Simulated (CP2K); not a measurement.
# IPEA1-xTB run of C2H2ClSi (SMILES C#C[SiH]Cl)

What is the vertical ionisation energy of C2H2ClSi at IPEA1-xTB? 

The results are computed with CP2K 2026.2.

1 further run of the same task is left out (it didn't finish).

## 1. The system as given

C2H2ClSi has 6 atoms, charge 0, and is taken as a doublet. SMILES: `C#C[SiH]Cl`. Geometry: relaxed at PBE0-D4/def2-TZVP.

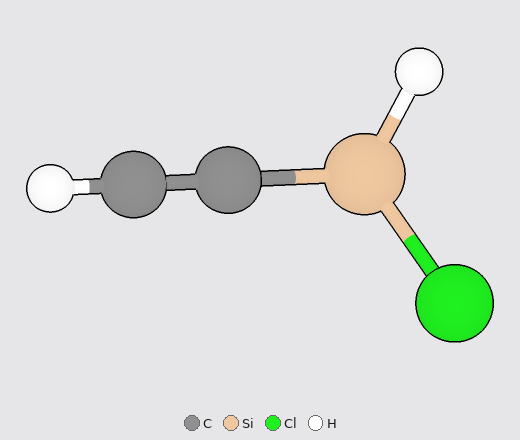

Viewed from a chosen angle; carbon grey, silicon light orange, chlorine green, hydrogen white.

## 2. The energy at IPEA1-xTB

Contents of calc.inp:

```
&global
 project calc
 run_type ENERGY
 print_level MEDIUM
&end

&force_eval
 method QUICKSTEP
 &dft
  charge 0
  multiplicity 2
  lsd T
  &qs
   method XTB
   eps_default 1.0E-10
   &xtb
    gfn_type TBLITE
    &tblite
     method IPEA1
    &end
    check_atomic_charges F
   &end
  &end
  &poisson
   periodic NONE
   poisson_solver ANALYTIC
  &end
  # self-consistent field
  &scf
   scf_guess ATOMIC
   eps_scf 1.0E-07
   max_scf 150
   added_mos 8
   &diagonalization
    algorithm STANDARD
   &end
   &mixing
    method DIRECT_P_MIXING
    alpha 0.4
   &end
   &smear ON
    method FERMI_DIRAC
    electronic_temperature [K] 300
   &end
  &end
  # extra output
  &print
   &moments
    periodic F
    reference COM
    max_moment 1
   &end
   &mo ON
    energies T
    occupation_numbers T
    ndigits 6
    &each
     qs_scf 0
    &end
    add_last NUMERIC
   &end
   &hirshfeld OFF
   &end
  &end
 &end
 &subsys
  # vacuum box
  &cell
   abc [angstrom] 14.8 14.7 16.6
   periodic NONE
  &end
  &coord
   C      0.714800     0.643200    -1.492400
   C      0.338800     0.173700    -0.443400
   Si    -0.056100    -0.632400     1.120600
   Cl    -1.813800    -1.676600     0.970900
   H      1.032800     1.066900    -2.417800
   H     -0.174500     0.361200     2.215700
  &end
  &topology
   &center_coordinates
   &end
  &end
 &end
&end
```

Started as:

```sh
OMP_NUM_THREADS=1 cp2k.psmp -i calc.inp > calc.out 2>&1
```

Log:

```text
CP2K| version string:                                       CP2K version 2026.2
[...]
 GLOBAL| Method name                                                        CP2K
[...]
 GLOBAL| Run type                                                         ENERGY
[...]
                             - Atoms:                                          6
[...]
                             - Spherical basis functions:                     32
[...]
 Number of electrons:                                                         11
[...]
  *** SCF run converged in    15 steps ***
[...]
  Fermi energy:                                                -0.32656105712405
[...]
 TB_DIPOLE| Moment [Debye]          1.18723953       0.58907859      -0.77490946
 TB_DIPOLE| Derivative [a.u.]       0.00000000       0.00000000       0.00000000
[...]
 ENERGY| Total FORCE_EVAL ( QS ) energy [hartree]            -12.105662624075913
[...]
```

Wall time 0.48 s (1 thread of Arm Neoverse N1, shared host); peak memory 0.14 GiB.

## 3. The singlet cation at the same level

Contents of calc.inp:

```
&GLOBAL
  PROJECT calc
  RUN_TYPE ENERGY
  PRINT_LEVEL MEDIUM
&END GLOBAL

&FORCE_EVAL
  METHOD QUICKSTEP
  &DFT
    CHARGE 1
    &QS
      METHOD XTB
      EPS_DEFAULT 1.0E-10
      &XTB
        GFN_TYPE TBLITE
        &TBLITE
          METHOD IPEA1
        &END TBLITE
        CHECK_ATOMIC_CHARGES F
      &END XTB
    &END QS
    &POISSON
      PERIODIC NONE
      POISSON_SOLVER ANALYTIC
    &END POISSON
    &SCF
      SCF_GUESS ATOMIC
      EPS_SCF 1.0E-07
      MAX_SCF 150
      ADDED_MOS 8
      &DIAGONALIZATION
        ALGORITHM STANDARD
      &END DIAGONALIZATION
      &MIXING
        METHOD DIRECT_P_MIXING
        ALPHA 0.4
      &END MIXING
      &SMEAR ON
        METHOD FERMI_DIRAC
        ELECTRONIC_TEMPERATURE [K] 300
      &END SMEAR
    &END SCF
    &PRINT
      &MOMENTS
        PERIODIC F
        REFERENCE COM
        MAX_MOMENT 1
      &END MOMENTS
      &MO ON
        ENERGIES T
        OCCUPATION_NUMBERS T
        NDIGITS 6
        &EACH
          QS_SCF 0
        &END EACH
        ADD_LAST NUMERIC
      &END MO
      &HIRSHFELD OFF
      &END HIRSHFELD
    &END PRINT
  &END DFT
  &SUBSYS
    &CELL
      ABC 14.8 14.7 16.6
      PERIODIC NONE
    &END CELL
    &COORD
      C      0.714800     0.643200    -1.492400
      C      0.338800     0.173700    -0.443400
      Si    -0.056100    -0.632400     1.120600
      Cl    -1.813800    -1.676600     0.970900
      H      1.032800     1.066900    -2.417800
      H     -0.174500     0.361200     2.215700
    &END COORD
    &TOPOLOGY
      &CENTER_COORDINATES
      &END CENTER_COORDINATES
    &END TOPOLOGY
  &END SUBSYS
&END FORCE_EVAL
```

Started as:

```sh
OMP_NUM_THREADS=1 cp2k.psmp -i calc.inp -o calc.out
```

Log:

```text
CP2K| version string:                                       CP2K version 2026.2
[...]
 GLOBAL| Method name                                                        CP2K
[...]
 GLOBAL| Run type                                                         ENERGY
[...]
                             - Atoms:                                          6
[...]
                             - Spherical basis functions:                     32
[...]
 Number of electrons:                                                         20
[...]
  *** SCF run converged in    21 steps ***
[...]
  Fermi energy:                                                -0.54367511152732
[...]
 TB_DIPOLE| Moment [Debye]          2.67891034       2.14215485       0.10607867
 TB_DIPOLE| Derivative [a.u.]       0.00000000       0.00000000       0.00000000
[...]
 ENERGY| Total FORCE_EVAL ( QS ) energy [hartree]            -11.684492414842650
[...]
```

It took 0.46 s on 1 thread of Arm Neoverse N1, shared host; peak memory 0.14 GiB.

## 4. Results

At IPEA1-xTB:

```
                                                   quantity         value
                             doublet C2H2ClSi: total energy  -12.10566 Eh
doublet C2H2ClSi: dipole moment (from atomic charges alone)        1.54 D
       doublet C2H2ClSi: HOMO energy (highest over α and β)      -9.14 eV
        doublet C2H2ClSi: LUMO energy (lowest over α and β)      -8.63 eV
                               singlet cation: total energy  -11.68449 Eh
                                singlet cation: HOMO energy     -17.33 eV
                                singlet cation: LUMO energy     -13.90 eV
                              singlet cation: HOMO–LUMO gap       3.43 eV
         vertical ionisation energy (to the singlet cation)     11.461 eV
```

Removing an electron at fixed nuclei costs 11.46 eV (1106 kJ/mol). Only the singlet of the ionised species was computed; a triplet could lie lower. No empirical shift is applied, and without it xTB methods put this difference several eV too high. The dipole (doublet C2H2ClSi) comes from point charges on the atoms alone, without atomic dipoles, so it is partial.
